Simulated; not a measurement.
# Cu2O3: one candidate structure, part 2 of 4

Aim: relax Cu2O3 from this start, A-type sesquioxide type (P-3m1, No. 164), and see where it ends.

DFT PBE, scalar-relativistic, plane waves, PAW. Earlier steps stand in the parts before.

**3. Rough relaxation on the coarse mesh**

The input, input.yaml:

```yaml
crystal:
  lattice:
    - [3.6719388924, 0.0, 0.0]
    - [-1.8359694462, 3.179992362, 0.0]
    - [0.0, 0.0, 5.7129404595]
  atoms:
    - { symbol: Cu, position: [0.3333333333, 0.6666666667, 0.245], spin: 0.73 }
    - { symbol: Cu, position: [0.6666666667, 0.3333333333, 0.755], spin: 0.73 }
    - { symbol: O, position: [0.0, 0.0, 0.0], spin: 1.0 }
    - { symbol: O, position: [0.3333333333, 0.6666666667, 0.645], spin: 0.97 }
    - { symbol: O, position: [0.6666666667, 0.3333333333, 0.355], spin: 0.97 }
basis:
  ecutwfc: 420
kpoints:
  mp_grid: { grid: [6, 6, 4] }
hamiltonian:
  xc: pbe
scf:
  occupations: { method: gaussian, width: 0.1 }
  lower_state_search: "off"
output:
  forces: true
  stress: true
  eigenvalues: true
  populations: true
magnetization:
  spin_polarized: true
relax:
  adjacent_minimum: "off"
  f_tol: 0.04
  max_steps: 70
  cell: { stress_tol: 0.4 }
```

Command:

```console
> dft run input.yaml --threads 1 --pin off --max-ram 2560MiB --backend cpu --events-out ev --progress --plain --runs-dir out
```

The log of the run:

```text
Warning: RAYON_NUM_THREADS=1 ignored (pool sized by the plan → 1); use --threads N
Engine: dft, aarch64-unknown-linux-gnu
Pseudopotentials: kind: paw
Pseudopotential: Cu, paw, valence charge 19, recommended cutoff 420 eV (normal), Cu.paw
Pseudopotential: O, paw, valence charge 6, recommended cutoff 420 eV (normal), O.paw
Functional definition: PBE
  parameter kappa = 0.804
  parameter beta = 0.06672455060314922
  exchange = pbe_x(kappa = kappa, mu = beta*pi^2/3)
  correlation = pbe_c(beta = beta)
Crystal: 5 atoms, lattice volume = 66.709 Å³
Basis set: ecut = 420 eV, 1303 PW (Γ), exchange–correlation on 50×50×80 points (8 copies of the dense FFT grid, shifted against one another)
Bands: 37, of which v1, the nominal top of the filled ones, is band 28 counted from 1 (27 counted from 0)
Symmetry: 12 space group operations
Space group: P-3m1 (ITA 164), of the structure as read, at distance tolerance 4.1e-5 Å
Magnetic group: BNS 164.85 (UNI 1315), of the structure as read, at distance tolerance 4.1e-5 Å
k-points: 24 of 144
Non-local potential: Cu, projectors of the file, l = 0: 3, l = 1: 2, l = 2: 3, l = 3: 1
Non-local potential: O, projectors of the file, l = 0: 2, l = 1: 2, l = 2: 1
PAW form: soft (Blöchl's): semilocal exchange-correlation on the pseudo side does not see the compensation charge
PAW one-centre angular grid: Cu, 590 points (default); XC on 64 Gauss nodes
PAW one-centre angular grid: O, 110 points (default); XC on 64 Gauss nodes
Initial density: superposition of atomic densities (chi_scale 0.1, normalization cell, long waves kept (reshape's long-wave potential 0.09 eV rms))
Starting moments: Σ|m| = 4.4 μB on 5 of 5 sites
Initial wavefunctions: pseudopotential atomic-orbital guess
Functional: x = pbe(κ = 0.804, μ = 0.2195149727645171), c = pbe(β = 0.06672455060314922)
SCF iter   1: F=—  HF=-14944.619315 eV  |F-HF|=—  |Δ(HF+E_count)|=         —  Δρ=1.08e-1 (↑2.89e-2 ↓1.08e-1)  dr2=9.83e0  dr2_m=1.11e0  M=3.970 μB ∫|m|=4.063 μB  β_m=0.30  ethr=3.10e-3  ⟨swp⟩=5.2  Hψ=6236  notcnv=0  defer=2
preconditioner: auto → Kerker (q_TF=auto, 2.650 Å⁻¹)  [metal: Δε(μ)=0.028 eV  Ē_g=12.019 eV  σ=0.100 eV  W_gap=0.15  n_scr=22 (ndim 8)  ℏωp=28.8 eV  f_vac=0.051  D(μ)=2.03/eV (n_scr^D=22)]
spin=Collinear: Kerker preconditioning applied to the charge; magnetization (m = ρ↑ − ρ↓) channel mixes plain (no charge-response kernel on spin).
SCF iter   2: F=—  HF=-14943.569122 eV  |F-HF|=—  |Δ(HF+E_count)|=    1.05e0  Δρ=6.63e-2 (↑1.42e-2 ↓6.63e-2)  dr2=2.29e0  dr2_m=5.10e-1  M=3.960 μB ∫|m|=4.095 μB  β_m=0.30  ethr=3.10e-3  ⟨swp⟩=3.5  Hψ=3763  notcnv=0  defer=163
SCF iter   3: F=—  HF=-14943.489836 eV  |F-HF|=—  |Δ(HF+E_count)|=   7.93e-2  Δρ=1.74e-2 (↑9.02e-3 ↓1.74e-2)  dr2=1.74e-1  dr2_m=3.34e-2  M=3.999 μB ∫|m|=4.138 μB  β_m=0.30  ethr=3.10e-3  ⟨swp⟩=2.0  Hψ=2962  notcnv=0  defer=162
SCF iter   4: F=—  HF=-14943.740163 eV  |F-HF|=—  |Δ(HF+E_count)|=   2.50e-1  Δρ=3.92e-2 (↑6.84e-3 ↓3.92e-2)  dr2=9.05e-1  dr2_m=2.24e-1  M=3.998 μB ∫|m|=4.168 μB  β_m=0.30  ethr=3.11e-4  ⟨swp⟩=2.0  Hψ=2700  notcnv=0  defer=162
SCF iter   5: F=—  HF=-14943.768477 eV  |F-HF|=—  |Δ(HF+E_count)|=   2.83e-2  Δρ=1.47e-2 (↑5.25e-3 ↓1.47e-2)  dr2=1.83e-1  dr2_m=2.24e-2  M=4.000 μB ∫|m|=4.167 μB  β_m=0.30  ethr=3.11e-4  ⟨swp⟩=2.0  Hψ=3175  notcnv=0  defer=166
SCF iter   6: F=—  HF=-14943.767953 eV  |F-HF|=—  |Δ(HF+E_count)|=   5.24e-4  Δρ=1.43e-2 (↑3.94e-3 ↓1.43e-2)  dr2=1.04e-1  dr2_m=4.50e-2  M=4.000 μB ∫|m|=4.189 μB  β_m=0.30  ethr=3.11e-4  ⟨swp⟩=2.5  Hψ=2441  notcnv=0  defer=166
SCF iter   7: F=—  HF=-14943.767391 eV  |F-HF|=—  |Δ(HF+E_count)|=   5.62e-4  Δρ=1.63e-2 (↑3.96e-3 ↓1.63e-2)  dr2=1.76e-1  dr2_m=4.27e-2  M=4.000 μB ∫|m|=4.197 μB  β_m=0.30  ethr=1.86e-4  ⟨swp⟩=1.5  Hψ=2243  notcnv=0  defer=166
SCF iter   8: F=—  HF=-14943.775320 eV  |F-HF|=—  |Δ(HF+E_count)|=   7.93e-3  Δρ=1.49e-2 (↑3.18e-3 ↓1.49e-2)  dr2=1.46e-1  dr2_m=3.00e-2  M=4.000 μB ∫|m|=4.194 μB  β_m=0.30  ethr=1.86e-4  ⟨swp⟩=2.0  Hψ=2475  notcnv=0  defer=166
SCF iter   9: F=—  HF=-14943.769717 eV  |F-HF|=—  |Δ(HF+E_count)|=   5.60e-3  Δρ=8.85e-3 (↑3.25e-3 ↓8.85e-3)  dr2=6.69e-2  dr2_m=8.63e-3  M=4.000 μB ∫|m|=4.204 μB  β_m=0.30  ethr=1.86e-4  ⟨swp⟩=1.0  Hψ=2160  notcnv=0  defer=167
SCF iter  10: F=—  HF=-14943.764548 eV  |F-HF|=—  |Δ(HF+E_count)|=   5.17e-3  Δρ=2.35e-3 (↑2.35e-3 ↓1.45e-3)  dr2=1.29e-3  dr2_m=2.03e-3  M=4.000 μB ∫|m|=4.212 μB  β_m=1.00  ethr=1.20e-4  ⟨swp⟩=1.0  Hψ=1609  notcnv=0  defer=167
SCF iter  11: F=—  HF=-14943.765223 eV  |F-HF|=—  |Δ(HF+E_count)|=   6.75e-4  Δρ=7.87e-4 (↑7.43e-4 ↓7.87e-4)  dr2=1.15e-3  dr2_m=9.97e-5  M=4.000 μB ∫|m|=4.223 μB  β_m=0.30  ethr=2.30e-6  ⟨swp⟩=2.1  Hψ=2468  notcnv=0  defer=167
SCF iter  12: F=—  HF=-14943.765477 eV  |F-HF|=—  |Δ(HF+E_count)|=   2.54e-4  Δρ=1.28e-3 (↑3.31e-4 ↓1.28e-3)  dr2=5.91e-4  dr2_m=3.28e-4  M=4.000 μB ∫|m|=4.225 μB  β_m=0.30  ethr=2.06e-6  ⟨swp⟩=1.8  Hψ=1956  notcnv=0  defer=167
SCF iter  13: F=—  HF=-14943.765739 eV  |F-HF|=—  |Δ(HF+E_count)|=   2.62e-4  Δρ=5.01e-4 (↑4.79e-4 ↓5.01e-4)  dr2=4.22e-4  dr2_m=4.67e-5  M=4.000 μB ∫|m|=4.225 μB  β_m=1.00  ethr=1.06e-6  ⟨swp⟩=2.0  Hψ=2094  notcnv=0  defer=167
SCF iter  14: F=—  HF=-14943.765865 eV  |F-HF|=—  |Δ(HF+E_count)|=   1.25e-4  Δρ=1.09e-3 (↑2.16e-4 ↓1.09e-3)  dr2=5.00e-4  dr2_m=2.46e-4  M=4.000 μB ∫|m|=4.228 μB  β_m=0.30  ethr=7.54e-7  ⟨swp⟩=2.3  Hψ=2316  notcnv=0  defer=167
SCF iter  15: F=—  HF=-14943.765899 eV  |F-HF|=—  |Δ(HF+E_count)|=   3.43e-5  Δρ=1.75e-4 (↑1.67e-4 ↓1.75e-4)  dr2=3.43e-6  dr2_m=1.66e-5  M=4.000 μB ∫|m|=4.228 μB  β_m=0.30  ethr=7.54e-7  ⟨swp⟩=1.0  Hψ=1609  notcnv=0  defer=167
Mixer restart at iter 15: flushing history
spin-set hold released at iteration 15 (site moments' squared step at or under half its running peak, from the soft ceiling on): the magnetisation degrees of freedom join the quasi-Newton model from the next iteration; the mixer history was flushed
SCF iter  16: F=—  HF=-14943.765936 eV  |F-HF|=—  |Δ(HF+E_count)|=   3.74e-5  Δρ=1.31e-4 (↑1.31e-4 ↓9.27e-5)  dr2=2.84e-6  dr2_m=6.93e-6  M=4.000 μB ∫|m|=4.228 μB  β_m=0.63  ethr=6.12e-9  ⟨swp⟩=2.0  Hψ=2448  notcnv=0  defer=167
SCF iter  17: F=—  HF=-14943.765883 eV  |F-HF|=—  |Δ(HF+E_count)|=   5.34e-5  Δρ=3.71e-4 (↑5.67e-5 ↓3.71e-4)  dr2=9.13e-5  dr2_m=1.84e-5  M=4.000 μB ∫|m|=4.229 μB  β_m=0.63  ethr=5.07e-9  ⟨swp⟩=2.0  Hψ=2916  notcnv=0  defer=167
SCF iter  18: F=—  HF=-14943.765876 eV  |F-HF|=—  |Δ(HF+E_count)|=   7.03e-6  Δρ=1.06e-4 (↑3.16e-5 ↓1.06e-4)  dr2=8.48e-6  dr2_m=1.14e-6  M=4.000 μB ∫|m|=4.229 μB  β_m=0.53  ethr=5.07e-9  ⟨swp⟩=2.0  Hψ=2963  notcnv=0  defer=167
SCF iter  19: F=—  HF=-14943.765875 eV  |F-HF|=—  |Δ(HF+E_count)|=   6.68e-7  Δρ=3.30e-5 (↑1.44e-5 ↓3.30e-5)  dr2=1.39e-6  dr2_m=1.41e-7  M=4.000 μB ∫|m|=4.229 μB  β_m=0.58  ethr=5.07e-9  ⟨swp⟩=2.0  Hψ=2132  notcnv=0  defer=167
SCF iter  20: F=—  HF=-14943.765875 eV  |F-HF|=—  |Δ(HF+E_count)|=   8.68e-9  Δρ=1.46e-5 (↑4.18e-6 ↓1.46e-5)  dr2=1.26e-7  dr2_m=2.78e-8  M=4.000 μB ∫|m|=4.229 μB  β_m=0.66  ethr=2.48e-9  ⟨swp⟩=1.1  Hψ=1613  notcnv=0  defer=167
SCF iter  21: F=—  HF=-14943.765875 eV  |F-HF|=—  |Δ(HF+E_count)|=   2.76e-8  Δρ=1.35e-5 (↑2.49e-6 ↓1.35e-5)  dr2=1.18e-7  dr2_m=2.33e-8  M=4.000 μB ∫|m|=4.229 μB  β_m=0.83  ethr=1.79e-10  ⟨swp⟩=7.9  Hψ=6403  notcnv=0
SCF iter  22: F=-14943.765875 eV  HF=-14943.765875 eV  |F-HF|=4.51e-8  |Δ(HF+E_count)|=   1.02e-8  Δρ=7.16e-6 (↑2.08e-6 ↓7.16e-6)  dr2=4.19e-8  dr2_m=4.70e-9  M=4.000 μB ∫|m|=4.229 μB  ethr=1.79e-10  ⟨swp⟩=2.0  Hψ=4604  notcnv=0
SCF 1 converged in 22 iterations: F = -14943.765875 eV  dr2 = 4.19e-8
relax step   1: F+E_penalty+E_count = -14943.76587518 eV  Δ(F+E_penalty+E_count) = +0.000e0 eV  max|allowed force component| = 5.942e-1 eV/Å  Δτ_max = 0.0000 Å  P = -22.283 GPa  Ω = 66.709 Å³  (22 SCF iters, dr2 threshold 1.00e-7 eV, accepted)
[... from here on, the SCF cycles and remarks between the steps are left out ...]
relax step   2: F+E_penalty+E_count = -14944.94108413 eV  Δ(F+E_penalty+E_count) = -1.175e0 eV  max|allowed force component| = 4.576e-1 eV/Å  Δτ_max = 0.0261 Å  P = -16.440 GPa  Ω = 57.580 Å³  energy of the carried Pulay correction = +3.698e-2 eV  (11 SCF iters, dr2 threshold 5.00e-7 eV, accepted)
relax step   3: F+E_penalty+E_count = -14945.57525466 eV  Δ(F+E_penalty+E_count) = -6.342e-1 eV  max|allowed force component| = 2.734e-1 eV/Å  Δτ_max = 0.0368 Å  P = -5.795 GPa  Ω = 50.821 Å³  energy of the carried Pulay correction = +6.808e-2 eV  (13 SCF iters, dr2 threshold 5.00e-7 eV, accepted)
relax step   4: F+E_penalty+E_count = -14945.72814668 eV  Δ(F+E_penalty+E_count) = -1.529e-1 eV  max|allowed force component| = 6.167e-1 eV/Å  Δτ_max = 0.0586 Å  P = +9.811 GPa  Ω = 46.443 Å³  energy of the carried Pulay correction = +9.021e-2 eV  (15 SCF iters, dr2 threshold 5.00e-7 eV, accepted)
relax step   5: F+E_penalty+E_count = -14945.95864706 eV  Δ(F+E_penalty+E_count) = -2.305e-1 eV  max|allowed force component| = 3.633e-1 eV/Å  Δτ_max = 0.0744 Å  P = +4.424 GPa  Ω = 47.768 Å³  energy of the carried Pulay correction = +8.333e-2 eV  (14 SCF iters, dr2 threshold 5.00e-7 eV, accepted)
relax step   6: F+E_penalty+E_count = -14946.11208702 eV  Δ(F+E_penalty+E_count) = -1.534e-1 eV  max|allowed force component| = 2.209e-1 eV/Å  Δτ_max = 0.0735 Å  P = +3.868 GPa  Ω = 48.329 Å³  energy of the carried Pulay correction = +8.047e-2 eV  (12 SCF iters, dr2 threshold 5.00e-7 eV, accepted)
relax step   7: F+E_penalty+E_count = -14946.18116274 eV  Δ(F+E_penalty+E_count) = -6.908e-2 eV  max|allowed force component| = 2.252e-1 eV/Å  Δτ_max = 0.0121 Å  P = +1.377 GPa  Ω = 49.420 Å³  energy of the carried Pulay correction = +7.498e-2 eV  (11 SCF iters, dr2 threshold 5.00e-7 eV, accepted)
relax step   8: F+E_penalty+E_count = -14946.19268125 eV  Δ(F+E_penalty+E_count) = -1.152e-2 eV  max|allowed force component| = 1.128e-1 eV/Å  Δτ_max = 0.0278 Å  P = +0.286 GPa  Ω = 50.315 Å³  energy of the carried Pulay correction = +7.055e-2 eV  (11 SCF iters, dr2 threshold 5.00e-7 eV, accepted)
relax step   9: F+E_penalty+E_count = -14946.19485018 eV  Δ(F+E_penalty+E_count) = -2.169e-3 eV  max|allowed force component| = 2.920e-2 eV/Å  Δτ_max = 0.0217 Å  P = +0.673 GPa  Ω = 50.521 Å³  energy of the carried Pulay correction = +6.954e-2 eV  (10 SCF iters, dr2 threshold 5.00e-7 eV, accepted)
relax step  10: F+E_penalty+E_count = -14946.19412923 eV  Δ(F+E_penalty+E_count) = +7.210e-4 eV  max|allowed force component| = 4.288e-3 eV/Å  Δτ_max = 0.0012 Å  P = -0.081 GPa  Ω = 50.752 Å³  energy of the carried Pulay correction = +6.841e-2 eV  (9 SCF iters, dr2 threshold 5.00e-7 eV, accepted)
relax step  11: F+E_penalty+E_count = -14946.22114764 eV  Δ(F+E_penalty+E_count) = -2.702e-2 eV  max|allowed force component| = 1.403e-2 eV/Å  Δτ_max = 0.0000 Å  P = +0.531 GPa  Ω = 50.752 Å³  stress off target by 2.90e0 GPa  SCF on the basis re-selected at this cell (its energy is not comparable with the rows above)  (10 SCF iters)
relax step  12: F+E_penalty+E_count = -14946.23582926 eV  Δ(F+E_penalty+E_count) = -1.468e-2 eV  max|allowed force component| = 6.707e-2 eV/Å  Δτ_max = 0.0190 Å  P = +0.652 GPa  Ω = 51.319 Å³  energy of the carried Pulay correction = -2.999e-3 eV  (14 SCF iters, dr2 threshold 5.00e-7 eV, accepted)
relax step  13: F+E_penalty+E_count = -14946.23532089 eV  Δ(F+E_penalty+E_count) = +5.084e-4 eV  max|allowed force component| = 2.203e-2 eV/Å  Δτ_max = 0.0232 Å  P = -0.321 GPa  Ω = 52.155 Å³  energy of the carried Pulay correction = -7.101e-3 eV  (14 SCF iters, dr2 threshold 5.00e-7 eV, accepted)
relax step  14: F+E_penalty+E_count = -14946.23540391 eV  Δ(F+E_penalty+E_count) = -8.302e-5 eV  max|allowed force component| = 8.433e-3 eV/Å  Δτ_max = 0.0061 Å  P = +0.104 GPa  Ω = 52.204 Å³  energy of the carried Pulay correction = -7.377e-3 eV  (10 SCF iters, dr2 threshold 5.00e-7 eV, accepted)
relax step  15: F+E_penalty+E_count = -14946.24820787 eV  Δ(F+E_penalty+E_count) = -1.280e-2 eV  max|allowed force component| = 7.848e-3 eV/Å  Δτ_max = 0.0000 Å  P = +0.483 GPa  Ω = 52.204 Å³  stress off target by 9.64e-1 GPa  SCF on the basis re-selected at this cell (its energy is not comparable with the rows above)  (12 SCF iters)
relax step  16: F+E_penalty+E_count = -14946.24798001 eV  Δ(F+E_penalty+E_count) = +2.279e-4 eV  max|allowed force component| = 1.656e-2 eV/Å  Δτ_max = 0.0171 Å  P = +0.306 GPa  Ω = 52.791 Å³  energy of the carried Pulay correction = -3.068e-3 eV  (11 SCF iters, dr2 threshold 5.00e-7 eV, accepted)
relax step  17: F+E_penalty+E_count = -14946.24588478 eV  Δ(F+E_penalty+E_count) = +2.095e-3 eV  max|allowed force component| = 1.289e-3 eV/Å  Δτ_max = 0.0142 Å  P = +0.045 GPa  Ω = 53.298 Å³  energy of the carried Pulay correction = -5.918e-3 eV  (10 SCF iters, dr2 threshold 4.94e-7 eV, accepted)
relax step  18: F+E_penalty+E_count = -14946.25292420 eV  Δ(F+E_penalty+E_count) = -7.039e-3 eV  max|allowed force component| = 1.717e-3 eV/Å  Δτ_max = 0.0000 Å  P = +0.097 GPa  Ω = 53.298 Å³  stress off target by 2.97e-1 GPa  SCF on the basis re-selected at this cell (its energy is not comparable with the rows above)  (9 SCF iters)
basis re-selected at this cell: Δ(F+E_penalty+E_count) = -7.039e-3 eV, ΔP = +0.052 GPa vs the last step (what re-selecting the basis moved, of the pressure what is left beyond the Pulay correction that the steps carried, after the strain that the cell walked since its last selection, with what the two solves' SCF thresholds leave and, on support functions, any second-order correction that the steps lacked; it is no measure of the basis error at this ecutwfc). This SCF's stress stands 2.97e-1 GPa from its target on what of the cell is left free (relax.cell.stress_tol is 4.00e-1 GPa) and its largest allowed force component is 1.72e-3 eV/Å (relax.f_tol is 4.00e-2 eV/Å): within both
SCF converged after 9 iterations
Magnetization: 1.2340 μB (28.6170 up, 27.3830 down)
Absolute magnetization: 1.2615 μB (∫|ρ↑−ρ↓|, with the PAW one-centre terms)
Spin contamination: 0.0038 ħ² per cell (⟨S²⟩ above its minimum at these occupations)
Per-site moments (μB) at R_I (Å): [(0.28962390332451415, 0.7886392317570153), (0.28962390332451393, 0.7886392317570156), (0.10149101031629672, 0.8908875635840574), (0.2418726865292773, 0.7886392317570156), (0.24187268652927707, 0.7886392317570153)]
Free energy (F): -14946.252924 eV
Harris-Foulkes:  -14946.252924 eV  (|F-HF|=2.36e-11)
Internal energy: -14946.226091 eV  (E = F + TS)
E sigma→0 (E₀):  -14946.239507 eV
Entropy (-TS):   -0.026833 eV (-5.367 meV/atom)
Fermi energy:    8.718460 eV
--- Per-component energies (eV) ---
  E_band       = -1025.058829
  E_kinetic    = 1108.055603
  E_local      = -12092.916703  (includes V_loc(G=0)·N_el)
  E_nonlocal   = 910.025924
  E_hartree    = 5266.403582
  E_xc         = -396.652846
  E_vxc        = -508.507587  (∫ρ·V_xc dr)
  E_paw        = -3780.204891  (= ΣΔE_a)
  E_vpaw       = -974.531393  (= ΣTr[D̂ρ^β])
  E_aug_tail   = 0.007445  (compensation charges beyond the density's cutoff)
  E_ewald      = -5960.944204
  E_smearing   = -0.026833  (= −TS)
  E_closure    = 0.000000  (closes the sum)
  Σ components = -14946.252924   (vs F -14946.252924, Δ=0.00e0)
--- Forces (eV/Å), atoms counted from 1 ---
  atom   1  Cu    -0.00000000    -0.00000000     0.00046980
  atom   2  Cu     0.00000000     0.00000000    -0.00046980
  atom   3  O      0.00000000    -0.00000000     0.00000000
  atom   4  O     -0.00000000     0.00000000     0.00171723
  atom   5  O      0.00000000     0.00000000    -0.00171723
  max |Σ_I F_I| component: 4.63e-18 eV/Å
--- Stress (GPa, compression-positive) ---
       -0.002562       0.000000      -0.000000
        0.000000      -0.002562      -0.000000
       -0.000000      -0.000000       0.296994
  P = ⅓ Tr σ = 0.0973 GPa (0.973 kbar)
--- Band table (eV; the first three rows and the last of 48) ---
  k-point 0 ↑: bands = ["-104.5577", "-104.5575", "-61.9654", "-61.9654", "-61.9648", "-61.9648", "-61.7558", "-61.7514", "-10.6701", "-9.5380", "-8.9694", "2.7890", "3.2232", "3.2232", "3.6944", "3.6944", "4.0177", "5.7103", "5.7103", "5.8381", "5.8381", "6.0750", "6.7785", "6.7785", "7.0807", "8.2776", "8.8718", "8.8718", "9.3854", "9.3854", "12.8836", "16.4558", "16.4827", "22.0290", "22.6695", "24.0680", "24.0680"]
[... 3 lines left out ...]
--- Relaxed structure (15 steps of the walk, 15 accepted, 3 SCFs on fresh bases) ---
  F+E_penalty+E_count = -14946.25292420 eV   max|allowed force component| = 1.717e-3 eV/Å   (the final SCF, on the basis selected at the relaxed cell)
  cell:  # Å, volume = 53.2984 Å³
    - [2.9871524505517746, 4.192181678629563e-33, 5.650725830756121e-18]
    - [-1.4935762252758873, 2.586949907154776, -2.8253629153780664e-18]
    - [8.791611508212788e-18, 2.825976485438887e-33, 6.8971386236353345]
  atoms:
    - { symbol: Cu, position: [0.3333333333333333, 0.6666666666666666, 0.18848745284620988] }
    - { symbol: Cu, position: [0.6666666666666666, 0.3333333333333333, 0.8115125471537902] }
    - { symbol: O, position: [2.4441697089464246e-33, -8.478957227627557e-35, 3.340129023052158e-19] }
    - { symbol: O, position: [0.3333333333333333, 0.6666666666666666, 0.6918805259110992] }
    - { symbol: O, position: [0.6666666666666666, 0.3333333333333333, 0.3081194740889007] }
--- Löwdin populations: 5 sites ---
  site symbol       q [e]    m [muB]
     0     Cu     17.7113     0.2493
     1     Cu     17.7113     0.2493
     2      O      6.8511     0.1121
     3      O      6.7102     0.3084
     4      O      6.7102     0.3084
  spilling = 0.005462 (of n_electrons = 56.000000)
```

Run time: 2.8 min. Hardware: 1 thread of Arm Neoverse V1, shared host; peak memory 0.4 GiB.

Relaxation path:

```
step  E - E(step 1) (eV/cell)  largest force component (eV/Å)  pressure (GPa)  volume (Å³)
   1                   0.0000                          0.5942          -22.28        66.71
   2                  -1.1752                          0.4576          -16.44        57.58
   3                  -1.8094                          0.2734           -5.79        50.82
   4                  -1.9623                          0.6167            9.81        46.44
   5                  -2.1928                          0.3633            4.42        47.77
   6                  -2.3462                          0.2209            3.87        48.33
   7                  -2.4153                          0.2252            1.38        49.42
   8                  -2.4268                          0.1128            0.29        50.31
   9                  -2.4290                          0.0292            0.67        50.52
  10                  -2.4283                          0.0043           -0.08        50.75
  11                  -2.4553                          0.0140            0.53        50.75
  12                  -2.4700                          0.0671            0.65        51.32
  13                  -2.4694                          0.0220           -0.32        52.16
  14                  -2.4695                          0.0084            0.10        52.20
  15                  -2.4823                          0.0078            0.48        52.20
  16                  -2.4821                          0.0166            0.31        52.79
  17                  -2.4800                          0.0013            0.05        53.30
  18                  -2.4870                          0.0017            0.10        53.30
```

Step 1 is the start. Steps 11, 15, 18 each repeat the geometry before them on a plane-wave basis chosen anew, so the energy can jump there without any move. The walk judges its steps with a correction for the finite basis (Pulay term) that this column leaves out, so accepted steps can climb here and lower ones be refused.

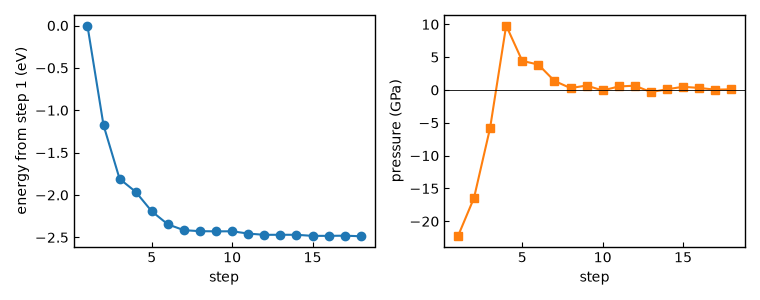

Energy and pressure along the relaxation.

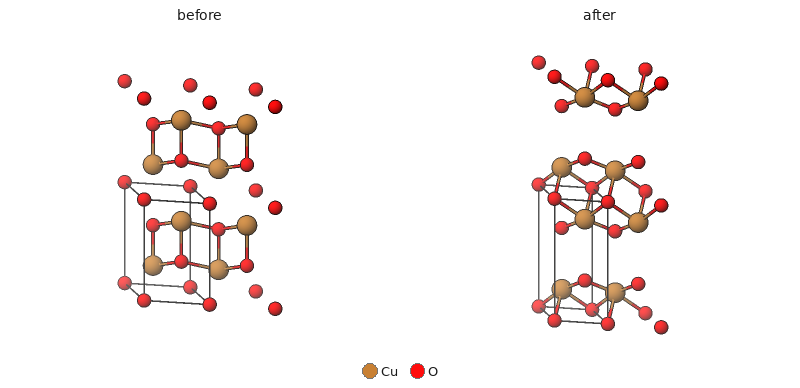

Before and after, at one scale.

|  | before | after | change |
| --- | --- | --- | --- |
| a (Å) | 3.672 | 2.987 | -18.6 % |
| b (Å) | 3.672 | 2.987 | -18.6 % |
| c (Å) | 5.713 | 6.897 | +20.7 % |
| volume (Å³/atom) | 13.34 | 10.66 | -20.1 % |
| shortest distance (Å) | 2.211 | 1.912 | -13.5 % |
| space group (0.01 Å) | P-3m1 | P-3m1 | same |

The run keeps the 12 symmetry operations of the start, so it could not have lowered the symmetry.

By site:

```csv
atom,moment in the atom's sphere (μB),Löwdin electrons
Cu1,0.29,17.71
Cu2,0.29,17.71
O3,0.10,6.85
O4,0.24,6.71
O5,0.24,6.71
```

The Löwdin counts miss 0.31 of the 56 electrons, which the atomic orbitals do not span, so they are no charges.

(Continued in part 3 of 4.)
